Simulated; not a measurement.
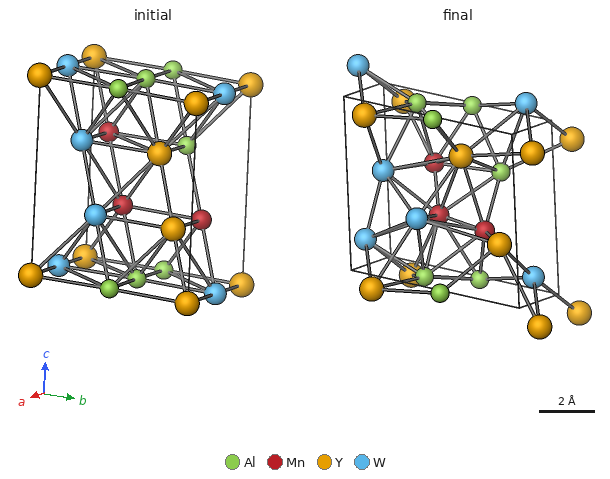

The structure of crystalline YMnAlW (a generated structure, set up in P1) (coarse preliminary run) before (left) and after (right) a relaxation, at one scale.

Style: ball-and-stick. Shown: the cell of the calculation, slightly off an axis.

Case: elements placed on the bcc lattice at random.

The calculation used DFT PBEsol, scalar-relativistic, plane waves, PAW. Set-up: plane-wave cutoff 420 eV; k-point mesh 3 × 3 × 2; occupations gaussian; smearing width 0.1 eV; mesh shifted by (0, 0, 0.5); collinear spin; cell and atoms relaxed; force threshold 0.04 eV/Å; at most 50 steps.

### What changed between the two?

The run was cut off at its time limit before the relaxation converged, so the last structure is only a point on the way. The energy falls by 4.471 eV per cell of the calculation in 17 accepted moves (18 points after the start). Largest force component: 1.5 eV/Å at the start, 0.19 eV/Å at the end. Pressure: −10.03 GPa at the start and −0.61 GPa at the end. The line search rejected the trial step at point 8 of the run. A Mn atom moves most relative to the cell: 1.31 Å along [1 −1 0]. Largest moves by element: Mn 1.31 Å, Al 1.16 Å, W 1.09 Å, Y 1.07 Å. The drawn cell changes as follows: a 5.846 → 5.472 Å (−6.4 %), b 5.846 → 6.350 Å (+8.6 %), c 7.356 → 6.390 Å (−13.1 %), α 97.6° → 105.1°, β 97.6° → 95.3°, γ 109.5° → 98.9°; the volume changes by −9.1 %. Some distances before and after: W–W 4.767 → 2.628 Å, Al–W 3.392 → 5.291 Å, Mn–W 4.825 → 2.949 Å, Al–Y 4.791 → 3.030 Å. New bonds form, among them: Al–Mn (3.40 → 2.53 Å), Al–Y (4.79 → 3.03 Å), Mn–W (4.82 → 2.95 Å), W–W (4.77 → 2.63 Å). Bonds break, among them: Al–Y (2.88 → 4.04 Å), Al–Y (2.91 → 3.95 Å), W–W (2.93 → 3.99 Å), W–Y (2.95 → 3.88 Å). The space group stays P1 (No. 1). The program noted that the starting moments weren't kept. The run took 12 min on 4 threads of Arm Neoverse V2, with other jobs on the host, peak memory 0.94 GiB.

Limits of the set-up: the k-point mesh is coarse for a cell with partly filled bands.
